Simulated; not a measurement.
# AlH3: molecular dynamics, part 2 of 2

The plan is to follow the molecule's vibrations and see whether its bonds hold. The start is relaxed first. Runs: 250 steps of 0.25 fs at constant energy, with velocities drawn for 2000 K; 250 steps of 0.5 fs under a Langevin thermostat, set from 400 K to 10 K by a schedule.

RKS PBE-D4/def2-SVP. Earlier steps stand in the parts before.

**7. Snapshots as a file**

Positions (Å) and forces (eV/Å):

```xyz
4
time_fs=7.8 T=780 dE=0.3159
Al    0.017   -0.005    0.013   -1.458    0.237   -1.712
H    -0.239    0.044    1.585    0.423   -0.061    0.104
H     1.310    0.040   -1.031   -0.299   -0.078    0.796
H    -1.521    0.038   -0.905    1.335   -0.098    0.813
4
time_fs=15.5 T=480 dE=0.3937
Al    0.010   -0.005    0.002    0.870    0.161    2.223
H    -0.244    0.054    1.643    0.545   -0.095   -0.588
H     1.212    0.043   -0.948    1.142   -0.047   -0.194
H    -1.226    0.032   -0.737   -2.557   -0.019   -1.442
4
time_fs=23.5 T=737 dE=0.3272
Al    0.002   -0.001    0.007   -0.539    0.048   -2.141
H     0.028    0.015    1.551   -0.077   -0.009    0.770
H     1.493    0.015   -0.820   -0.978   -0.025    0.442
H    -1.574    0.000   -0.918    1.594   -0.014    0.929
4
time_fs=31.2 T=630 dE=0.3545
Al   -0.013    0.003   -0.015    1.557   -0.104    2.842
H     0.238   -0.026    1.677   -0.639    0.069   -0.911
H     1.419   -0.026   -0.546    0.849    0.036   -0.923
H    -1.296   -0.040   -0.735   -1.766   -0.001   -1.007
4
time_fs=39.0 T=996 dE=0.2599
Al   -0.006    0.006    0.000   -0.116   -0.285   -1.867
H     0.138   -0.034    1.505   -0.260    0.053    1.381
H     1.534   -0.044   -0.651   -0.832    0.098   -0.108
H    -1.518   -0.073   -0.844    1.208    0.134    0.595
4
time_fs=47.0 T=1619 dE=0.0987
Al    0.008    0.002   -0.001   -0.868   -0.121    0.782
H    -0.133   -0.004    1.703    0.297    0.038   -1.099
H     1.346   -0.012   -0.863    0.171    0.036    0.120
H    -1.417   -0.048   -0.813    0.399    0.047    0.197
4
time_fs=54.8 T=1294 dE=0.1824
Al    0.013   -0.003    0.011   -0.298    0.129   -1.061
H    -0.248    0.043    1.534    0.390   -0.025    0.828
H     1.236    0.042   -1.023    0.363   -0.044    0.436
H    -1.331    0.001   -0.809   -0.455   -0.060   -0.204
4
time_fs=62.5 T=915 dE=0.2808
Al    0.013   -0.006    0.009   -1.445    0.307   -0.971
H    -0.143    0.078    1.644    0.293   -0.107   -0.524
H     1.334    0.071   -0.966   -0.247   -0.102    0.569
H    -1.530    0.013   -0.929    1.399   -0.098    0.925
```

Reading of run 1. The temperature starts at 2000 K and averages 896 K in the second half, where it ranges from 151 to 1619 K. About half is expected from a start at a minimum: kinetic energy passes into potential energy until both shares match. The total energy strays from its start by at most 0.20 meV/atom, 0.3 % of the mean kinetic energy, which is good for a step of 0.25 fs. No bond forms or breaks.

**8. Run 2**

250 steps of 0.5 fs under a Langevin thermostat, set from 400 K to 10 K by a schedule, from the relaxed start.

The input, input.yaml:

```yaml
crystal:
  periodic: [false, false, false]
  atoms:
    - { symbol: Al, position_ang: [0.0, 0.0, 3.0e-06] }
    - { symbol: H, position_ang: [0.0, 0.0, 1.600884] }
    - { symbol: H, position_ang: [1.386399, 0.0, -0.800444] }
    - { symbol: H, position_ang: [-1.386399, 0.0, -0.800444] }
basis:
  gaussian: { orbitals: def2-SVP }
hamiltonian:
  xc: pbe
  dispersion: d4
md:
  timestep: 0.5
  n_steps: 250
  ensemble: nvt_langevin
  temperature: 400.0
  initial_velocities: maxwell_boltzmann
  seed: 348912
  friction: 0.05
  temperature_schedule:
    - { n_steps: 62, end_temperature: 400.0 }
    - { n_steps: 188, end_temperature: 10.0 }
```

Run with:

```
> dft run input.yaml --threads 1 --pin off --max-ram 2048MiB --backend cpu --events-out ev --progress --plain --runs-dir out
```

Output, cut to the lines that bear on the results:

```text
Warning: RAYON_NUM_THREADS=1 ignored (pool sized by the plan → 1); use --threads N
[...]
Functional definition: PBE
[...]
367 factors; their error is unknown
[...]
mean field -6638.54276904 eV, -243.9619469964 hartree, gradient 2.2e-5 eV, S^2 0.000000; 0 other end points of the search recorded, 0 dependent functions left out
[...]
reference -6638.54280272 eV, -243.9619482339 hartree; 8, 8 occupied and 25, 25 virtual orbitals, 367 factors
md step     0: t =     0.00 fs  T =   300.0 K (target 400.0 K)  F+E_penalty+E_count = -6638.57166178 eV  E_kin = 0.155112 eV  (20 SCF iters)
[...]
md step    18: t =     9.00 fs  T =   379.7 K (target 400.0 K)  F+E_penalty+E_count = -6638.51385150 eV  E_kin = 0.196334 eV  (21 SCF iters)
[...]
md step    36: t =    18.00 fs  T =   473.4 K (target 400.0 K)  F+E_penalty+E_count = -6638.50278097 eV  E_kin = 0.244777 eV  (22 SCF iters, 3 dispersion substeps)
[...]
md step    54: t =    27.00 fs  T =   370.2 K (target 400.0 K)  F+E_penalty+E_count = -6638.47055131 eV  E_kin = 0.191386 eV  (22 SCF iters, 3 dispersion substeps)
[...]
md step    72: t =    36.00 fs  T =   665.1 K (target 380.3 K)  F+E_penalty+E_count = -6638.49441577 eV  E_kin = 0.343870 eV  (21 SCF iters, 3 dispersion substeps)
md step    73: t =    36.50 fs  T =   651.0 K (target 378.2 K)  F+E_penalty+E_count = -6638.49133614 eV  E_kin = 0.336569 eV  (21 SCF iters, 3 dispersion substeps)
```

**9. The output, continued: dynamics from the start**

The log, continued, cut to the lines that bear on the results:

```text
md step    74: t =    37.00 fs  T =   657.2 K (target 376.1 K)  F+E_penalty+E_count = -6638.48905847 eV  E_kin = 0.339822 eV  (22 SCF iters, 3 dispersion substeps)
[...]
md step    96: t =    48.00 fs  T =   279.3 K (target 330.5 K)  F+E_penalty+E_count = -6638.48527933 eV  E_kin = 0.144402 eV  (20 SCF iters, 3 dispersion substeps)
[...]
md step   118: t =    59.00 fs  T =   274.8 K (target 284.9 K)  F+E_penalty+E_count = -6638.55407147 eV  E_kin = 0.142089 eV  (22 SCF iters, 3 dispersion substeps)
[...]
md step   140: t =    70.00 fs  T =   258.0 K (target 239.2 K)  F+E_penalty+E_count = -6638.53803090 eV  E_kin = 0.133376 eV  (21 SCF iters, 3 dispersion substeps)
[...]
md step   162: t =    81.00 fs  T =   189.6 K (target 193.6 K)  F+E_penalty+E_count = -6638.55817983 eV  E_kin = 0.098040 eV  (19 SCF iters)
md step   163: t =    81.50 fs  T =   170.3 K (target 191.5 K)  F+E_penalty+E_count = -6638.55440638 eV  E_kin = 0.088029 eV  (19 SCF iters)
```

**10. The output, continued: dynamics from the start**

Output, continued, cut to the lines that bear on the results:

```text
md step   164: t =    82.00 fs  T =   176.9 K (target 189.4 K)  F+E_penalty+E_count = -6638.54992414 eV  E_kin = 0.091470 eV  (20 SCF iters)
[...]
md step   185: t =    92.50 fs  T =   105.7 K (target 145.9 K)  F+E_penalty+E_count = -6638.50946115 eV  E_kin = 0.054663 eV  (22 SCF iters)
[...]
md step   206: t =   103.00 fs  T =    80.3 K (target 102.3 K)  F+E_penalty+E_count = -6638.52161135 eV  E_kin = 0.041528 eV  (17 SCF iters)
[...]
md step   227: t =   113.50 fs  T =   172.2 K (target 58.8 K)  F+E_penalty+E_count = -6638.55428397 eV  E_kin = 0.089028 eV  (20 SCF iters)
[...]
md step   248: t =   124.00 fs  T =    92.8 K (target 15.2 K)  F+E_penalty+E_count = -6638.55070761 eV  E_kin = 0.047986 eV  (17 SCF iters)
md step   249: t =   124.50 fs  T =    84.2 K (target 13.1 K)  F+E_penalty+E_count = -6638.55021069 eV  E_kin = 0.043532 eV  (17 SCF iters)
[...]
md step   250: t =   125.00 fs  T =    82.8 K (target 11.0 K)  F+E_penalty+E_count = -6638.55009282 eV  E_kin = 0.042786 eV  (19 SCF iters)
Total energy: -6638.55012651 eV, -243.9622173782 hartree
Atom 0 at     0.024706    -0.207323    -0.058035 Å, force     0.067764    -0.114005     0.458898 eV/Å
Atom 1 at     0.461678    -1.467361     0.826299 Å, force     0.049790    -0.089172    -0.105538 eV/Å
Atom 2 at     0.946772     0.381652    -1.188663 Å, force     0.183111     0.057504    -0.318509 eV/Å
Atom 3 at    -1.298175     0.536904     0.376671 Å, force    -0.300665     0.145674    -0.034851 eV/Å
Dipole moment:    -0.009509    -0.021237    -0.062033 e Å
```

It took 87 s on 1 thread of Arm Neoverse V2, shared host; peak memory 0.076 GiB.

**11. The trajectory**

One step in 10; energies are changes from step 0:

```
time (fs)  T (K)  potential energy change (meV/atom)
      0.0    300                                 0.0
      5.0    290                                21.1
     10.0    277                                19.0
     15.0    593                                13.2
     20.0    345                                28.3
     25.0    525                                15.3
     30.0    372                                24.8
     35.0    471                                18.3
     40.0    716                                 7.6
     45.0    393                                26.9
     50.0    545                                 9.8
     55.0    307                                11.0
     60.0    302                                 2.4
     65.0    194                                17.8
     70.0    258                                 8.4
     75.0    161                                20.9
     80.0    178                                 2.8
     85.0    121                                13.9
     90.0    143                                 8.7
     95.0     97                                15.5
    100.0    149                                 9.5
    105.0    115                                 7.4
    110.0     95                                 4.7
    115.0    188                                 4.4
    120.0    111                                 7.5
    125.0     83                                 5.4
```

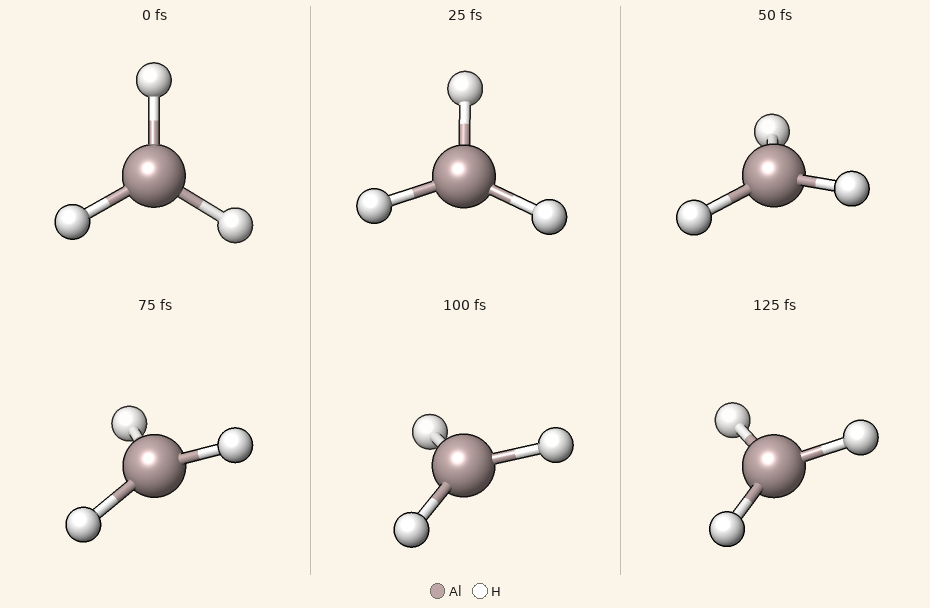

The system at six times, viewed from a chosen angle. Sticks join atoms within a bonding distance in each frame.

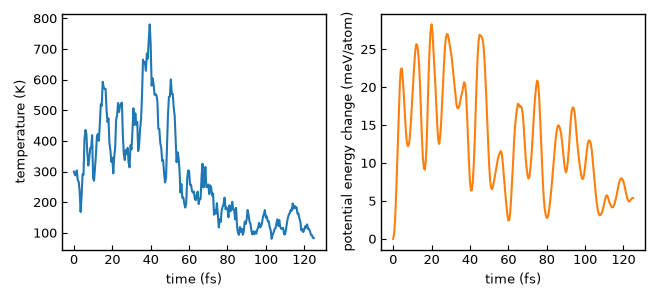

Time series of the run, each on its own scale.

**12. Frames from the trajectory**

Extended XYZ, with forces in eV/Å:

```xyz
4
time_fs=15.5 T=574 dE=0.0427
Al    0.047   -0.003   -0.022    0.268    0.240   -0.268
H    -0.146   -0.283    1.544    0.213   -0.112   -0.006
H     1.488   -0.047   -0.840   -0.544   -0.071    0.395
H    -1.288    0.477   -0.771    0.063   -0.057   -0.121
4
time_fs=31.0 T=506 dE=0.0905
Al    0.114   -0.004   -0.044    0.290   -0.732    1.213
H    -0.017   -0.812    1.405   -0.150    0.344   -0.555
H     1.613   -0.116   -0.571   -0.004    0.201   -0.376
H    -1.145    0.734   -0.633   -0.136    0.186   -0.282
4
time_fs=47.0 T=293 dE=0.1025
Al    0.075   -0.069   -0.006    0.868   -0.728   -0.166
H    -0.204   -1.423    0.956    0.110    0.801   -0.460
H     1.575    0.134   -0.755   -0.753   -0.153    0.508
H    -1.029    0.997   -0.405   -0.225    0.080    0.118
4
time_fs=62.5 T=235 dE=0.0410
Al    0.044   -0.120   -0.035   -0.324   -0.990    0.537
H    -0.150   -1.572    0.777    0.134    0.691   -0.364
H     1.318    0.108   -0.929    0.296    0.099   -0.180
H    -1.117    0.953    0.072   -0.106    0.200    0.007
4
time_fs=78.0 T=195 dE=0.0298
Al    0.001   -0.104   -0.047    0.674    0.191   -0.336
H     0.153   -1.413    0.797   -0.030   -0.454    0.243
H     1.196    0.238   -1.099   -0.323   -0.001    0.124
H    -1.193    0.875    0.240   -0.321    0.263   -0.031
4
time_fs=94.0 T=96 dE=0.0691
Al   -0.011   -0.095   -0.047   -0.071    0.380   -0.689
H     0.147   -1.468    0.623    0.282   -0.824    0.477
H     1.060    0.383   -1.159   -0.118    0.095    0.208
H    -1.391    0.622    0.256   -0.093    0.349    0.004
4
time_fs=109.5 T=95 dE=0.0164
Al   -0.010   -0.144   -0.054   -0.041    0.101   -0.277
H     0.372   -1.511    0.625    0.128   -0.281    0.193
H     0.900    0.507   -1.181    0.191    0.045   -0.078
H    -1.375    0.574    0.277   -0.278    0.135    0.163
4
time_fs=125.0 T=83 dE=0.0216
Al    0.025   -0.207   -0.058    0.068   -0.114    0.459
H     0.462   -1.467    0.826    0.050   -0.089   -0.105
H     0.947    0.382   -1.189    0.183    0.058   -0.319
H    -1.298    0.537    0.377   -0.301    0.146   -0.035
```

On run 2: Under a schedule from 400 to 10 K over 125 fs, the atoms average 135 K over the last tenth of the run. Such a rate, of order 10^15 K/s, is far beyond any furnace or quench, and the atoms lag the set-point. The bonds all hold.

**13. What came out**

The summary covers parts 1 to 2.

```
                                 quantity                                    value
                  relaxation of the start                  2 moves, 0.034 eV lower
                            run 1: length                     250 steps of 0.25 fs
  run 1: temperature, first and last step                           2000 and 915 K
          run 1: temperature, second half           mean 896 K, from 151 to 1619 K
     run 1: potential energy, second half  +71 meV/atom from this run's first step
run 1: largest change of the total energy                            0.20 meV/atom
            run 1: bonds formed or broken                                        0
                            run 2: length                      250 steps of 0.5 fs
  run 2: temperature, first and last step                             300 and 83 K
          run 2: temperature, second half             mean 155 K, from 80 to 326 K
     run 2: potential energy, second half  +10 meV/atom from this run's first step
            run 2: bonds formed or broken                                        0
```

Mean temperatures of the second halves: 896 K, 155 K. No bond formed or broke in any run. Averages from a run of 125 fs with 4 atoms are rough. The nuclei move classically, without zero-point motion, which matters most for hydrogen.
